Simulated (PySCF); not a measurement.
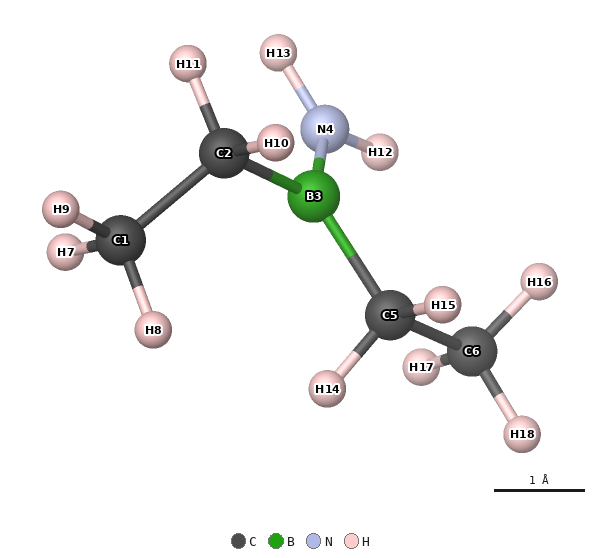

Figure 1. The structure (ball-and-stick view, seen at a tilt; atoms are numbered from 1 in the order of the input). Bond lengths as drawn: B–C 1.59 Å, B–N 1.40 Å, C–C 1.52 to 1.53 Å, C–H 1.10 to 1.11 Å and H–N 1.01 Å.

# Run report: C₄H₁₂BN, spin–spin coupling calculation

The run: spin–spin coupling calculation of C₄H₁₂BN. Method and program: B3LYP/pcSseg-1 H:pcJ-1 B:pcJ-1 indirect spin-spin coupling, non-relativistic, gas phase (PySCF 2.14.0).

The geometry comes from this level: PBE0-D3(BJ)/def2-SVP.

Log
```
coarse grid: 13936 points
cycle   1  E = -239.1789799035  dE =  2.531e-01  |g| = 6.262e-01  |ddm| = 3.059e+00
cycle   2  E = -239.1208238073  dE =  5.816e-02  |g| = 7.961e-01  |ddm| = 1.199e+00
cycle   3  E = -239.2809594788  dE = -1.601e-01  |g| = 4.567e-02  |ddm| = 6.980e-01
cycle   4  E = -239.2811894733  dE = -2.300e-04  |g| = 3.360e-02  |ddm| = 5.380e-02
cycle   5  E = -239.2814360347  dE = -2.466e-04  |g| = 6.615e-03  |ddm| = 2.468e-02
cycle   6  E = -239.2814454786  dE = -9.444e-06  |g| = 1.043e-03  |ddm| = 5.453e-03
final grid: 131496 points
cycle   7  E = -239.3247590666  dE = -6.368e-05  |g| = 8.165e-03  |ddm| = 2.954e-02
cycle   8  E = -239.3247494842  dE =  9.582e-06  |g| = 1.032e-02  |ddm| = 1.249e-02
cycle   9  E = -239.3247744436  dE = -2.496e-05  |g| = 7.172e-04  |ddm| = 7.039e-03
cycle  10  E = -239.3247745164  dE = -7.280e-08  |g| = 4.217e-04  |ddm| = 7.004e-04
cycle  11  E = -239.3247745552  dE = -3.876e-08  |g| = 5.349e-05  |ddm| = 2.900e-04
cycle  12  E = -239.3247745558  dE = -6.539e-10  |g| = 1.612e-05  |ddm| = 5.938e-05
```

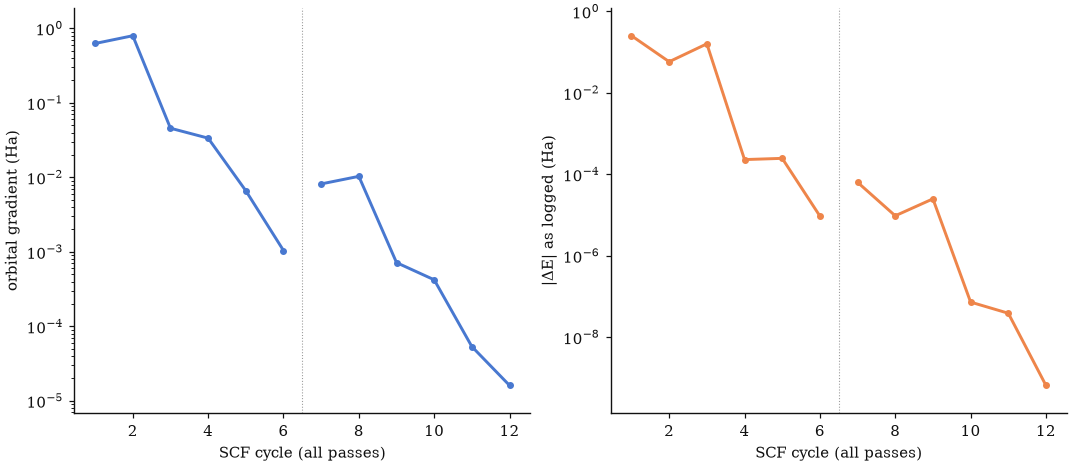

Figure 2. Convergence of the self-consistent field: orbital gradient and size of the energy change against the SCF cycle. The dotted line marks the change from a coarse to the final integration grid. The first 6 cycles use a coarse grid, the final grid takes over at cycle 7, and the field converges after 12 cycles in all.

```
converged SCF energy = -239.3247745558

Indirect spin-spin couplings (Hz)
  i      j    bonds     total        FC       PSO       DSO        SD
  2 B    6 H    3      2.014     1.960    -0.080     0.139    -0.005
  2 B    7 H    3      2.087     2.169    -0.206     0.134    -0.011
  2 B    8 H    3      9.629     9.644     0.394    -0.432     0.023
  2 B    9 H    2     -5.960    -6.005    -0.116     0.028     0.134
  2 B   10 H    2     -5.920    -5.706    -0.192    -0.071     0.048
  2 B   11 H    2      0.100     1.533    -0.470    -0.806    -0.157
  2 B   12 H    2      0.601     2.015    -0.446    -0.827    -0.142
  2 B   13 H    2     -5.801    -5.824    -0.174     0.058     0.138
  2 B   14 H    2     -5.992    -6.010    -0.176     0.058     0.136
  2 B   15 H    3      1.744     1.876    -0.131     0.024    -0.025
  2 B   16 H    3      1.883     2.010    -0.128     0.026    -0.025
  2 B   17 H    3      9.257     9.315     0.376    -0.448     0.014
  6 H    7 H    2    -14.336   -14.198     2.257    -2.396         -
  6 H    8 H    2    -13.896   -13.738     2.382    -2.539         -
  6 H    9 H    3     18.273    18.681     2.360    -2.769         -
  6 H   10 H    3      3.879     4.023     0.442    -0.586         -
  7 H    8 H    2    -14.240   -14.092     2.354    -2.502         -
  7 H    9 H    3      4.064     4.184     0.384    -0.504         -
  7 H   10 H    3     17.341    17.742     2.341    -2.741         -
  7 H   11 H    5     -0.174    -0.004     0.927    -1.097         -
  7 H   12 H    5     -0.161     0.018     0.953    -1.131         -
  7 H   13 H    5      0.267    -0.136    -2.085     2.488         -
  8 H    9 H    3      5.948     6.103     0.377    -0.531         -
  8 H   10 H    3      4.625     4.769     0.353    -0.498         -
  8 H   11 H    5      0.293     0.489     1.188    -1.384         -
  8 H   14 H    5      0.363     0.478     0.651    -0.767         -
  9 H   10 H    2    -14.479   -14.503     1.984    -1.960         -
  9 H   12 H    4     -0.820    -0.625     0.914    -1.108         -
  9 H   13 H    4      0.650     0.708     0.197    -0.255         -
  9 H   14 H    4      0.861     0.687    -1.036     1.211         -
 10 H   11 H    4      0.204     0.470     1.589    -1.855         -
 10 H   13 H    4     -0.490    -0.302     1.171    -1.359         -
 10 H   14 H    4     -0.238    -0.096     1.000    -1.143         -
 10 H   16 H    5     -0.151    -0.032     0.721    -0.840         -
 10 H   17 H    5      0.471     0.619     0.957    -1.104         -
 11 H   12 H    2     -0.760    -1.018     5.522    -5.263         -
 11 H   13 H    4     -0.944    -0.713     1.002    -1.234         -
 11 H   14 H    4     -0.940    -0.710     0.985    -1.215         -
 11 H   17 H    5     -0.312    -0.184     0.801    -0.929         -
 12 H   13 H    4     -0.554    -0.292     1.529    -1.790         -
 12 H   14 H    4     -0.635    -0.375     1.525    -1.784         -
 12 H   15 H    5     -0.178     0.005     1.087    -1.270         -
 12 H   16 H    5     -0.185     0.000     1.081    -1.267         -
 12 H   17 H    5     -0.434    -0.194     1.435    -1.675         -
 13 H   14 H    2    -20.206   -20.297     1.789    -1.699         -
 13 H   15 H    3     17.126    17.524     2.328    -2.726         -
 13 H   16 H    3      3.629     3.767     0.391    -0.529         -
 13 H   17 H    3      4.643     4.786     0.347    -0.490         -
 14 H   15 H    3      3.651     3.798     0.419    -0.565         -
 14 H   16 H    3     17.148    17.551     2.343    -2.746         -
 14 H   17 H    3      4.579     4.732     0.375    -0.528         -
 15 H   16 H    2    -13.590   -13.486     2.267    -2.370         -
 15 H   17 H    2    -14.584   -14.448     2.335    -2.471         -
 16 H   17 H    2    -14.591   -14.454     2.337    -2.473         -
```

This output came from the following input.

Input
```
{"job": {"xc": "B3LYP", "basis": {"default": "pcSseg-1", "H": "pcJ-1", "B": "pcJ-1"}, "nuclei": ["H", "F", "P", "Si", "B"], "kind": "j"}, "charge": 0, "multiplicity": 1}
C     -2.066870    -0.272643    -1.109927
C     -1.621827    -0.446932     0.343853
B     -0.137034     0.052654     0.616518
N      0.081676     1.132707     1.478607
C      1.095057    -0.659889    -0.087051
C      2.482491    -0.105128     0.206877
H     -2.048523     0.787001    -1.412753
H     -1.408883    -0.817751    -1.805381
H     -3.091563    -0.640774    -1.278070
H     -1.679623    -1.518705     0.608535
H     -2.337150     0.065025     1.011912
H      1.001532     1.499308     1.687867
H     -0.666860     1.619294     1.953616
H      0.909880    -0.655493    -1.177188
H      1.048860    -1.731745     0.183757
H      2.717682    -0.149130     1.283437
H      2.570539     0.949495    -0.103230
H      3.278527    -0.658710    -0.315555
```

The first line tells a small driver script what to run in PySCF; the rest is the geometry in Å.

Command:
```bash
OMP_NUM_THREADS=1 python <driver script> task.json out
```

Key numbers

- outcome: converged
- total energy: −239.324775 hartree
- HOMO: −7.66 eV
- LUMO: 0.82 eV
- dipole moment: 1.37 D
- hardware: 1 CPU thread, shared host
- wall time: 35 s
- peak memory: 1 GiB

Hardware used: one thread of Arm Neoverse V1. The machine was shared with other jobs.
